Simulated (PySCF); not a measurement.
# C5H13AlS: NMR shifts and electronic excitations in gas and solvents

Aim: compute the NMR shifts and electronic excitations of C5H13AlS (`C=C[CH2][AlH2-][S+](C)C`), and see what a dielectric continuum does where one was used.

Computed with PySCF 2.14.0, with density-fitted response routines of our own, on a single molecule, in the gas phase or a continuum. Atoms are numbered from 0 throughout.

## 1. The starting structure

20 atoms, charge 0, multiplicity 1; geometry from: GFN2-xTB.

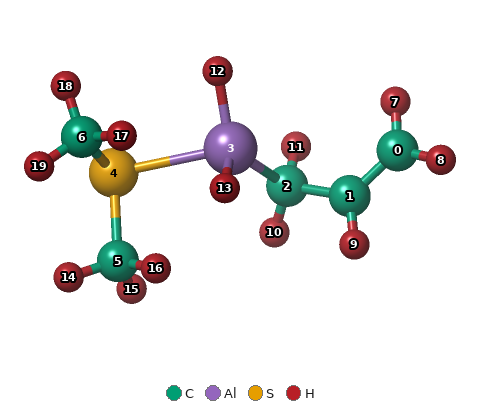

As it starts; carbon teal, aluminium purple, sulfur amber, hydrogen red, atoms numbered; sticks join atoms by distance.

## 2. Geometry optimisation at PBE0-D3(BJ)/def2-SVP

Job settings and geometry (Å):

```
{"job": {"xc": "PBE0", "basis": "def2-SVP", "d3": "d3bj", "grid": 1, "kind": "geom"}, "charge": 0, "multiplicity": 1}
C      3.614301    -0.027386     0.152353
C      2.585834    -0.555948    -0.498256
C      1.523444     0.215517    -1.203585
Al     0.297616     0.430123     0.373883
S     -1.927392     0.779447    -0.670995
C     -2.160731    -0.975517    -1.063017
C     -2.681612     0.851488     0.971683
H      3.780359     1.037892     0.172471
H      4.332716    -0.633619     0.677983
H      2.466555    -1.634624    -0.497938
H      1.227722    -0.308260    -2.120600
H      1.919803     1.197449    -1.498704
H      0.239726     1.758071     1.189670
H     -0.132174    -0.837536     1.201501
H     -3.214891    -1.219873    -0.977774
H     -1.832607    -1.116354    -2.087876
H     -1.562676    -1.589616    -0.390764
H     -2.020606     0.385616     1.704821
H     -2.815428     1.901900     1.210092
H     -3.645108     0.351908     0.942319
```

Output:

```text
step   0  E = -838.11452552  max force = 0.017951
step   1  E = -838.12069959  max force = 0.005827
step   2  E = -838.12190373  max force = 0.004542
step   3  E = -838.12267579  max force = 0.001322
step   4  E = -838.12308527  max force = 0.003072
step   5  E = -838.12344882  max force = 0.003122
step   6  E = -838.12363208  max force = 0.003774
step   7  E = -838.12377197  max force = 0.001141
step   8  E = -838.12381620  max force = 0.000771
step   9  E = -838.12382943  max force = 0.000413
optimisation converged
```

Run time: 3 min. Hardware: 1 thread, shared host.

Relaxation path:

| step | energy from step 0 (eV) | largest force component (eV/Å) |
| --- | --- | --- |
| 0 | 0.0000 | 0.9231 |
| 1 | -0.1680 | 0.2996 |
| 2 | -0.2008 | 0.2336 |
| 3 | -0.2218 | 0.0680 |
| 4 | -0.2329 | 0.1580 |
| 5 | -0.2428 | 0.1605 |
| 6 | -0.2478 | 0.1941 |
| 7 | -0.2516 | 0.0587 |
| 8 | -0.2528 | 0.0396 |
| 9 | -0.2532 | 0.0212 |

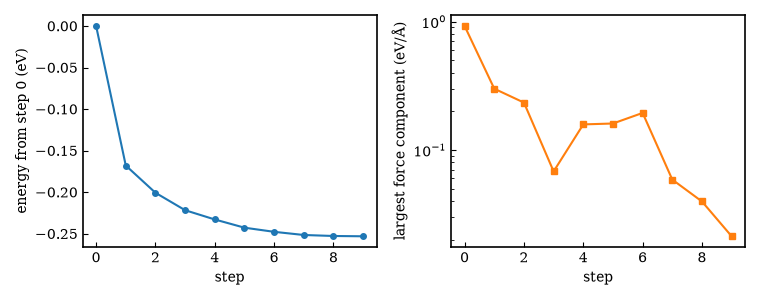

Energy and force, step by step.

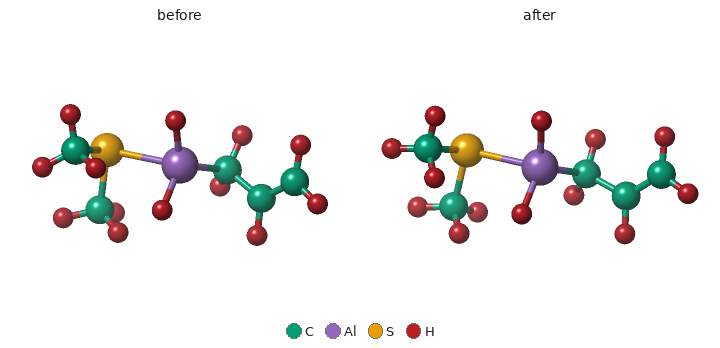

Before and after, at one scale.

Close pairs (by a distance rule), those that changed most:

| bond | before (Å) | after (Å) | change (Å) |
| --- | --- | --- | --- |
| Al3–H12 | 1.560 | 1.602 | +0.042 |
| Al3–H13 | 1.574 | 1.611 | +0.037 |
| C2–Al3 | 2.009 | 1.991 | -0.018 |
| C0–H7 | 1.078 | 1.095 | +0.017 |
| C0–H8 | 1.077 | 1.093 | +0.016 |
| C0–C1 | 1.327 | 1.341 | +0.015 |
| C1–H9 | 1.085 | 1.099 | +0.014 |
| C5–H14 | 1.085 | 1.099 | +0.013 |

The final coordinates are the input of the step that follows.

| at the end point | value |
| --- | --- |
| point group (found at 0.08 Å tolerance) | C1 |
| rotational constants (GHz, main isotopes) | 4.009, 0.714, 0.658 |
| dipole moment (D) | 5.42 |

## 3. NMR shieldings: PBE0/pcSseg-1 in chloroform

Job settings and geometry (Å):

```
{"job": {"kind": "nmr", "xc": "PBE0", "basis": "pcSseg-1", "solvent": "chloroform", "pop": true}, "charge": 0, "multiplicity": 1}
C      3.845320     0.136980     0.001227
C      2.780972    -0.527394    -0.473100
C      1.562190     0.066274    -1.084537
Al     0.362602     0.331287     0.482676
S     -1.863948     0.735497    -0.547179
C     -2.291066    -0.928780    -1.098300
C     -2.851780     0.860552     0.958066
H      3.925574     1.225383    -0.092373
H      4.670117    -0.385114     0.492273
H      2.763189    -1.617878    -0.337588
H      1.129532    -0.599065    -1.849616
H      1.773268     1.043807    -1.548707
H      0.474434     1.714190     1.283299
H     -0.081543    -0.987167     1.293975
H     -3.354960    -0.971413    -1.369369
H     -1.680734    -1.135396    -1.987727
H     -2.052277    -1.660820    -0.313501
H     -2.589602     0.049845     1.653255
H     -2.605688     1.827313     1.417074
H     -3.920978     0.832593     0.706971
```

Method: GIAO PBE0/pcSseg-1 NMR shielding, non-relativistic, IEF-PCM chloroform.

Output:

```text
coarse grid: 16744 points
cycle   1  E = -838.3126314590  dE =  2.487e-01  |g| = 4.234e-01  |ddm| = 3.797e+00
cycle   2  E = -838.3097518771  dE =  2.880e-03  |g| = 4.444e-01  |ddm| = 7.715e-01
cycle   3  E = -838.3627107041  dE = -5.296e-02  |g| = 3.755e-02  |ddm| = 4.194e-01
cycle   4  E = -838.3629996867  dE = -2.890e-04  |g| = 2.083e-02  |ddm| = 5.215e-02
cycle   5  E = -838.3630970014  dE = -9.731e-05  |g| = 7.499e-03  |ddm| = 2.115e-02
cycle   6  E = -838.3631114768  dE = -1.448e-05  |g| = 1.230e-03  |ddm| = 6.958e-03
cycle   7  E = -838.3631118324  dE = -3.556e-07  |g| = 3.321e-04  |ddm| = 1.455e-03
final grid: 149512 points
cycle   8  E = -838.4074795052  dE = -2.896e-05  |g| = 9.134e-03  |ddm| = 2.554e-02
cycle   9  E = -838.4074710144  dE =  8.491e-06  |g| = 1.085e-02  |ddm| = 1.563e-02
cycle  10  E = -838.4075008209  dE = -2.981e-05  |g| = 6.332e-04  |ddm| = 8.564e-03
cycle  11  E = -838.4075009077  dE = -8.683e-08  |g| = 2.423e-04  |ddm| = 6.542e-04
cycle  12  E = -838.4075009220  dE = -1.428e-08  |g| = 6.602e-05  |ddm| = 2.315e-04
cycle  13  E = -838.4075009231  dE = -1.090e-09  |g| = 1.724e-05  |ddm| = 8.011e-05
cycle  14  E = -838.4075009231  dE = -7.822e-11  |g| = 2.897e-06  |ddm| = 1.710e-05
converged SCF energy = -838.4075009231

GIAO shielding tensors (ppm)
atom      isotropic    diamagn.    paramagn.     s11        s22        s33       span
  0 C       72.587     252.632    -180.045    -36.981     99.476    155.267    192.247
  1 C       36.447     257.475    -221.029    -88.383     38.381    159.341    247.724
  2 C      165.510     254.060     -88.551    141.256    160.198    195.076     53.820
  3 Al     423.346     798.296    -374.950    396.791    420.770    452.476     55.684
  4 S      594.041    1061.385    -467.344    463.781    585.157    733.186    269.405
  5 C      161.035     254.442     -93.407    144.593    152.038    186.475     41.882
  6 C      162.222     253.202     -90.980    145.054    153.990    187.622     42.568
  7 H       26.229      30.315      -4.086     23.062     25.174     30.451      7.389
  8 H       26.390      27.320      -0.930     23.311     25.213     30.646      7.336
  9 H       24.973      31.278      -6.306     22.632     24.186     28.100      5.469
 10 H       30.070      33.385      -3.314     25.932     29.765     34.515      8.583
 11 H       29.657      33.047      -3.390     25.873     29.274     33.824      7.951
 12 H       27.723      32.457      -4.734     24.172     27.086     31.912      7.739
 13 H       27.859      32.860      -5.001     24.610     28.014     30.953      6.342
 14 H       28.902      28.847       0.055     23.518     26.152     37.036     13.518
 15 H       29.041      31.687      -2.647     23.812     26.750     36.559     12.747
 16 H       29.107      32.208      -3.100     24.657     27.616     35.049     10.392
 17 H       29.104      31.117      -2.013     24.189     27.847     35.276     11.087
 18 H       29.050      30.088      -1.039     23.946     26.044     37.158     13.212
 19 H       28.958      28.005       0.952     23.592     26.131     37.151     13.559
```

It took 50 s on 1 thread, shared host.

Shifts follow as δ = σ(reference) − σ, with reference shieldings (ppm) from runs at the same level and on the same kind of geometry: 1H TMS 31.25, 13C TMS 185.2, 33S CS2 495, 27Al AlH4- 481.4. The references are single molecules in the same continuum. Shifts against hydride references such as AlH4− lie on their own scale. Atoms listed in one row are averaged.

| atoms | environment | σ (ppm) | δ (ppm) |
| --- | --- | --- | --- |
| C1 | alkene CH | 36.4 | 148.7 |
| C0 | terminal =CH2 carbon | 72.6 | 112.6 |
| C5, C6 | methyl carbon bonded to S | 161.6 | 23.5 |
| C2 | allylic sp3 CH2 bonded to Al | 165.5 | 19.7 |
| H9 | hydrogen on an alkene CH | 24.97 | 6.27 |
| H7 | hydrogen on a terminal =CH2 carbon | 26.23 | 5.02 |
| H8 | hydrogen on a terminal =CH2 carbon | 26.39 | 4.86 |
| H12, H13 | hydrogen on an aluminium bonded to C, S | 27.79 | 3.46 |
| H14, H15, H16, H17, H18, H19 | hydrogen on a methyl carbon bonded to S | 29.03 | 2.22 |
| H10, H11 | hydrogen on an allylic sp3 CH2 bonded to Al | 29.86 | 1.38 |
| Al3 | aluminium bonded to C, S, 2 H | 423.3 | 58.0 |
| S4 | sulfur bonded to 2 C, Al | 594 | -99 |

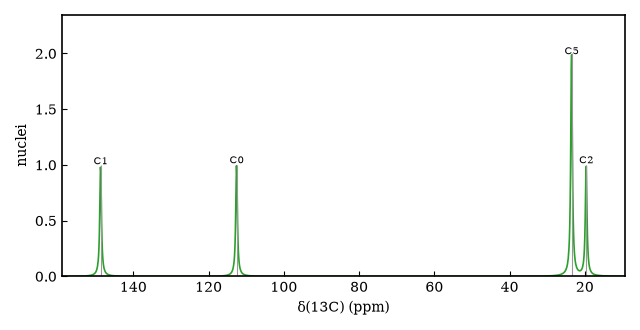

13C lines at the computed shifts, without couplings. Lines are broadened to a width of 0.52 ppm (Lorentzian).

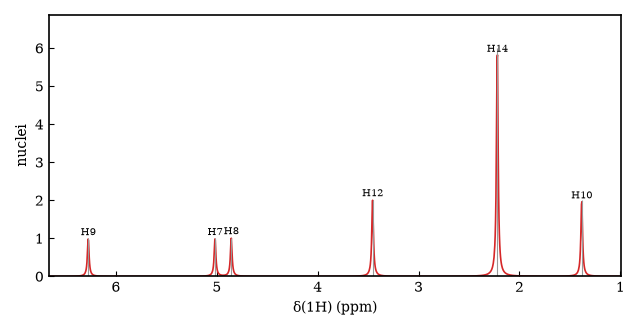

1H lines at the computed shifts, without couplings. Lines are broadened to a width of 0.02 ppm (Lorentzian).

Charges from the same density, by scheme (e):

| atoms | Mulliken | IAO | Hirshfeld | ESP fit |
| --- | --- | --- | --- | --- |
| C0 | -0.22 | -0.38 | -0.14 | -0.61 |
| C1 | -0.29 | -0.11 | -0.05 | 0.03 |
| C2 | -0.53 | -0.61 | -0.22 | -0.54 |
| Al3 | 0.79 | 0.54 | 0.30 | 0.68 |
| S4 | -0.12 | 0.29 | 0.16 | 0.00 |
| C5, C6 | -0.38 | -0.50 | -0.10 | -0.53 |

Mulliken charges:

C0 -0.22; C1 -0.29; C2 -0.53; Al3 0.79; S4 -0.12; C5 -0.39; C6 -0.38; H7 0.12; H8 0.12; H9 0.12; H10 0.14; H11 0.14; H12 -0.29; H13 -0.30; H14 0.18; H15 0.19; H16 0.18; H17 0.18; H18 0.19; H19 0.18

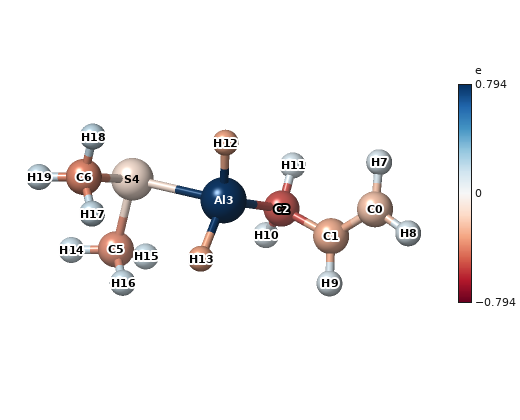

Mulliken charges, as colours on the atoms.

Mayer bond orders: C0–C1 1.91, C1–C2 1.05, C2–Al3 0.76, Al3–S4 0.34, S4–C5 0.97, S4–C6 0.97.

## 4. Nuclear shieldings: PBE0/pcSseg-1 in tetrahydrofuran

Settings changed since step 3:

```diff
@@ -1,2 +1,2 @@
-{"job": {"kind": "nmr", "xc": "PBE0", "basis": "pcSseg-1", "solvent": "chloroform", "pop": true}, "charge": 0, "multiplicity": 1}
+{"job": {"kind": "nmr", "xc": "PBE0", "basis": "pcSseg-1", "solvent": "tetrahydrofuran", "pop": false}, "charge": 0, "multiplicity": 1}
 C      3.845320     0.136980     0.001227
```

Method: GIAO PBE0/pcSseg-1 NMR shielding, non-relativistic, IEF-PCM tetrahydrofuran.

Output:

```text
coarse grid: 16744 points
cycle   1  E = -838.3143469826  dE =  2.471e-01  |g| = 4.224e-01  |ddm| = 3.797e+00
cycle   2  E = -838.3117991503  dE =  2.548e-03  |g| = 4.417e-01  |ddm| = 7.630e-01
cycle   3  E = -838.3640896124  dE = -5.229e-02  |g| = 3.700e-02  |ddm| = 4.135e-01
cycle   4  E = -838.3643692620  dE = -2.796e-04  |g| = 2.047e-02  |ddm| = 5.106e-02
cycle   5  E = -838.3644632487  dE = -9.399e-05  |g| = 7.308e-03  |ddm| = 2.065e-02
cycle   6  E = -838.3644769604  dE = -1.371e-05  |g| = 1.218e-03  |ddm| = 6.735e-03
cycle   7  E = -838.3644773036  dE = -3.432e-07  |g| = 3.356e-04  |ddm| = 1.416e-03
final grid: 149512 points
cycle   8  E = -838.4088434817  dE = -2.898e-05  |g| = 9.134e-03  |ddm| = 2.554e-02
cycle   9  E = -838.4088351999  dE =  8.282e-06  |g| = 1.082e-02  |ddm| = 1.559e-02
cycle  10  E = -838.4088648153  dE = -2.962e-05  |g| = 6.193e-04  |ddm| = 8.491e-03
cycle  11  E = -838.4088648976  dE = -8.236e-08  |g| = 2.384e-04  |ddm| = 6.343e-04
cycle  12  E = -838.4088649115  dE = -1.385e-08  |g| = 6.498e-05  |ddm| = 2.268e-04
cycle  13  E = -838.4088649125  dE = -1.045e-09  |g| = 1.697e-05  |ddm| = 7.764e-05
cycle  14  E = -838.4088649126  dE = -7.276e-11  |g| = 2.836e-06  |ddm| = 1.678e-05
converged SCF energy = -838.4088649126

GIAO shielding tensors (ppm)
atom      isotropic    diamagn.    paramagn.     s11        s22        s33       span
  0 C       72.942     252.733    -179.791    -36.435     99.895    155.366    191.801
  1 C       35.981     257.486    -221.505    -89.090     37.560    159.475    248.565
  2 C      165.414     254.027     -88.613    141.011    160.269    194.961     53.951
  3 Al     423.737     798.270    -374.533    396.977    421.336    452.897     55.920
  4 S      594.296    1061.399    -467.103    463.962    586.115    732.810    268.848
  5 C      161.084     254.464     -93.380    144.589    152.084    186.579     41.990
  6 C      162.289     253.232     -90.943    145.049    154.106    187.712     42.662
  7 H       26.231      30.317      -4.086     23.084     25.171     30.439      7.355
  8 H       26.392      27.330      -0.939     23.319     25.207     30.649      7.329
  9 H       24.942      31.271      -6.329     22.595     24.161     28.070      5.475
 10 H       30.025      33.349      -3.323     25.883     29.704     34.488      8.605
 11 H       29.653      33.044      -3.391     25.873     29.275     33.811      7.938
 12 H       27.768      32.515      -4.747     24.227     27.135     31.942      7.715
 13 H       27.894      32.908      -5.015     24.657     28.045     30.979      6.322
 14 H       28.857      28.802       0.054     23.469     26.096     37.005     13.536
 15 H       29.016      31.658      -2.643     23.781     26.719     36.547     12.765
 16 H       29.100      32.208      -3.108     24.633     27.612     35.056     10.423
 17 H       29.098      31.110      -2.012     24.173     27.842     35.279     11.106
 18 H       29.048      30.076      -1.029     23.939     26.042     37.162     13.223
 19 H       28.909      27.960       0.949     23.539     26.072     37.116     13.576
```

Wall time 47 s (1 thread, shared host).

This run: δ C1 149.3, C0 112.3, C5 23.6, C2 19.9, H9 6.30, H7 5.01 ppm (means over like atoms).

[end of part 1 of 2]
